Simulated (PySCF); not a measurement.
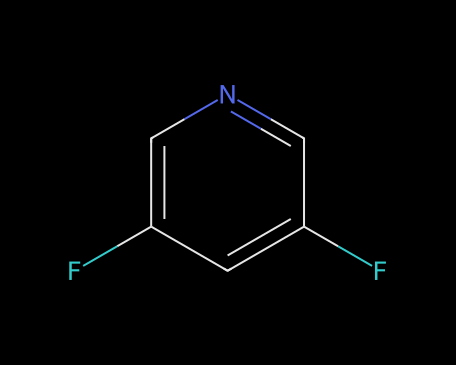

The picture comes from a calculation with PySCF.

Q: Give its SMILES.

A: Fc1cncc(F)c1

Q: Give the formula, hydrogens included.

A: C5H3F2N.

Q: An optimisation with PBE0-D3(BJ)/def2-SVP gave a structure of which point group?

A: C2v.

Timing: the PBE0-D3(BJ)/def2-SVP geometry optimisation behind this (11 atoms in its input) took 25 s of wall time on one thread (processor not recorded).
